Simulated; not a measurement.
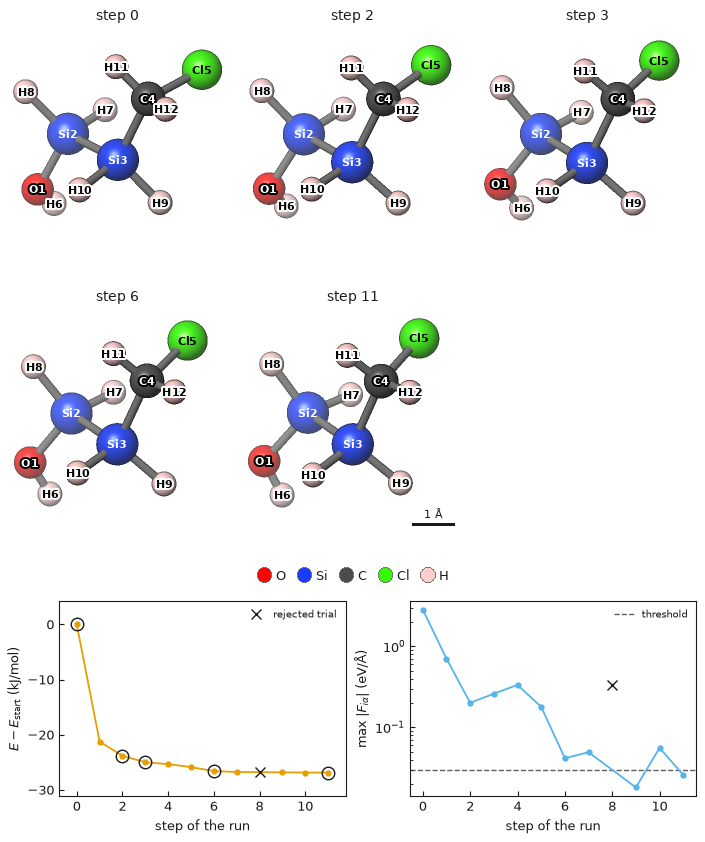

Frames of a relaxation of CH$_{7}$ClOSi$_{2}$ (coarse preliminary run), marked on the history of the run. A ball-and-stick model, seen from a free direction.

The start comes from a force field.

Theory: RKS PBE-D4/def2-SVP.

Input file:
```yaml
crystal:
  periodic: [false, false, false]
  atoms:
    - {symbol: O, position_ang: [-1.998500, -0.266500, 1.970300]}
    - {symbol: Si, position_ang: [-1.402300, 0.263600, 0.507700]}
    - {symbol: Si, position_ang: [0.796300, -0.332000, 0.314800]}
    - {symbol: C, position_ang: [1.589700, 0.359900, -1.237500]}
    - {symbol: Cl, position_ang: [0.830100, -0.510500, -2.652700]}
    - {symbol: H, position_ang: [-2.555900, -1.032300, 1.941500]}
    - {symbol: H, position_ang: [-2.175400, -0.367300, -0.558400]}
    - {symbol: H, position_ang: [-1.492300, 1.757400, 0.396800]}
    - {symbol: H, position_ang: [0.985300, -1.798900, 0.442500]}
    - {symbol: H, position_ang: [1.587800, 0.228600, 1.507900]}
    - {symbol: H, position_ang: [1.292400, 1.415500, -1.334100]}
    - {symbol: H, position_ang: [2.619800, 0.227200, -1.264900]}
basis:
  gaussian: {orbitals: def2-SVP}
hamiltonian: {xc: pbe, dispersion: d4}
relax: {f_tol: 0.03, max_steps: 200}
```

Command:
```bash
dft run in.yaml --threads 4 --pin off --events-out ev --progress --plain --max-ram 10444MiB
```

> What happens along the run?

Cl5 moves most after the best rigid fit: 0.53 Å. By element the largest moves are Cl 0.53 Å, H 0.51 Å, O 0.31 Å, Si 0.18 Å, C 0.06 Å. Some distances before and after: Si2–Si3 2.286 → 2.364 Å, C4–H12 1.039 → 1.108 Å, Si2–H7 1.460 → 1.509 Å, Si3–C4 1.876 → 1.913 Å. Bond angles that change, for instance: O1–Si2–H8 111.1° → 105.3°, H9–Si3–H10 103.2° → 107.8°, H11–C4–H12 112.8° → 108.3°. Among other motions, groups turn about O1–Si2 by about 40°. After 10 accepted moves (11 points after the start) the energy has fallen by 26.9 kJ/mol. The largest force component goes from 2.8 to 0.026 eV/Å. The line search rejected the trial step at point 8 of the run, counted from 0. The forces were under the threshold at step 9 (counted from 0), but the run went on from there. The run took 18 s on 4 threads of Arm Neoverse V1, with other jobs on the host. From step 0 to 2: H11 moves most (0.21 Å), energy −23.8 kJ/mol. From step 2 to 3: Cl5 moves most (0.20 Å), energy −1.17 kJ/mol. From step 3 to 6: H6 moves most (0.22 Å), energy −1.61 kJ/mol. From step 6 to 11: H6 moves most (0.14 Å), energy −0.27 kJ/mol.

| step | E − E(0), kJ/mol | largest force component, eV/Å | note |
| --- | --- | --- | --- |
| 0 | 0.00 | 2.8435 |  |
| 1 | -21.24 | 0.7056 |  |
| 2 | -23.82 | 0.2010 |  |
| 3 | -24.98 | 0.2603 |  |
| 4 | -25.33 | 0.3342 |  |
| 5 | -25.85 | 0.1793 |  |
| 6 | -26.59 | 0.0415 |  |
| 7 | -26.74 | 0.0493 |  |
| 8 | -26.67 | 0.3370 | rejected |
| 9 | -26.82 | 0.0181 |  |
| 10 | -26.85 | 0.0557 |  |
| 11 | -26.86 | 0.0258 |  |
